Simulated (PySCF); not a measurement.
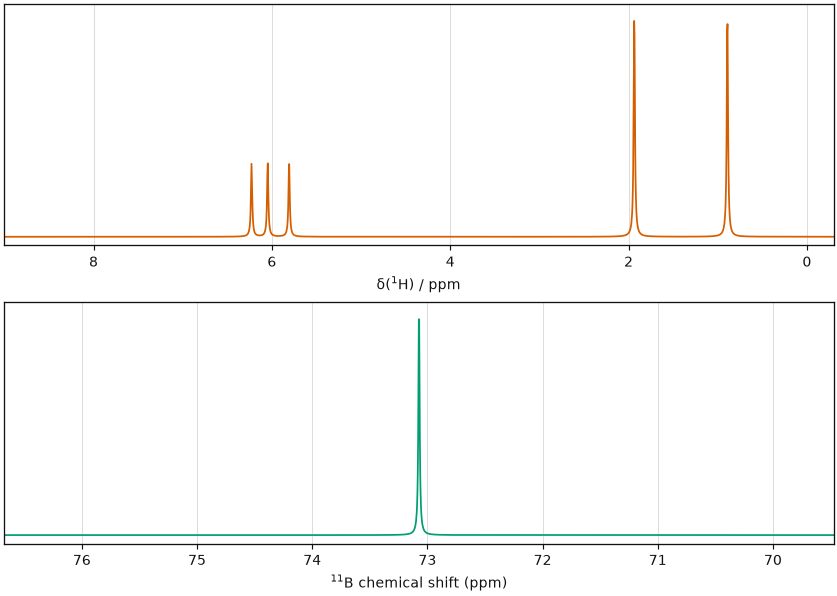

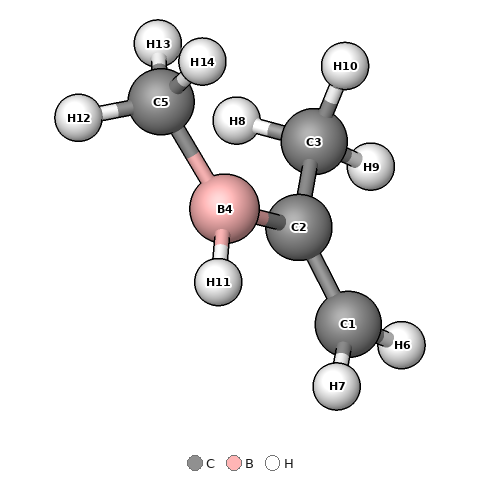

Spectrum and numbered structure of C₄H₉B, SMILES C=C(C)BC. GIAO shifts, WP04/pcSseg-1 in PySCF 2.14.0, at a PBE0-D3(BJ)/def2-SVP geometry (no frequency check), against TMS for ¹H and BF₃.OEt₂ for ¹¹B computed at the same level. Gas phase, fully decoupled, line heights follow the number of nuclei, widths are arbitrary (no quadrupolar broadening); values of one conformer, averaged over methyl-type rotors and exact or near symmetry; other conformers aren't averaged in.

### Which atoms give which ¹H line?

```tsv
δ (ppm)	nuclei	atoms
6.23	1	H6
6.05	1	H7
5.81	1	H11
1.94	3	H8, H9, H10
0.89	3	H12, H13, H14
```

### Where does the ¹¹B line lie?

At 73.1 ppm (B4).

Run time: the WP04/pcSseg-1 NMR shielding run behind this (14 atoms in its input) took 10 s (wall time) on one thread of Arm Neoverse V1, with a peak memory of 0.64 GiB. The host was shared, so the time is rough.
